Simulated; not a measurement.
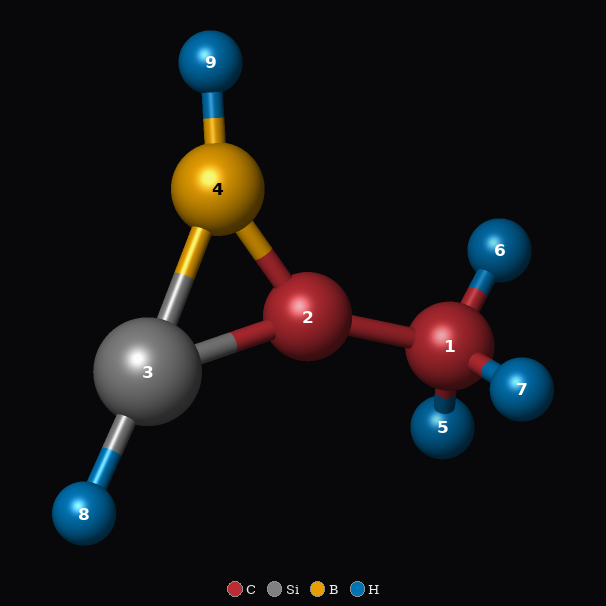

The atoms are numbered. The geometry was computed by an optimisation with PBE0-D4/def2-TZVP. No frequency run is at hand to confirm it as a minimum.

Give these bond angles: C2–C1–H5, C2–C1–H6, C2–C1–H7, C1–C2–Si3, C1–C2–B4, Si3–C2–B4, C2–Si3–B4, C2–Si3–H8, B4–Si3–H8, C2–B4–Si3, C2–B4–H9, Si3–B4–H9.

```json
{"angle": "C2–C1–H5", "degrees": "111.1"}
{"angle": "C2–C1–H6", "degrees": "112.5"}
{"angle": "C2–C1–H7", "degrees": "110.1"}
{"angle": "C1–C2–Si3", "degrees": "151.9"}
{"angle": "C1–C2–B4", "degrees": "137.6"}
{"angle": "Si3–C2–B4", "degrees": "70.4"}
{"angle": "C2–Si3–B4", "degrees": "48.7"}
{"angle": "C2–Si3–H8", "degrees": "134.5"}
{"angle": "B4–Si3–H8", "degrees": "176.9"}
{"angle": "C2–B4–Si3", "degrees": "60.9"}
{"angle": "C2–B4–H9", "degrees": "145.3"}
{"angle": "Si3–B4–H9", "degrees": "153.8"}
```

Cost: the PBE0-D4/def2-TZVP run behind this (9 atoms in its input) took 71 s of wall time on 2 threads of Arm Neoverse V2. The host was shared, so the time is rough. The program was a development build.
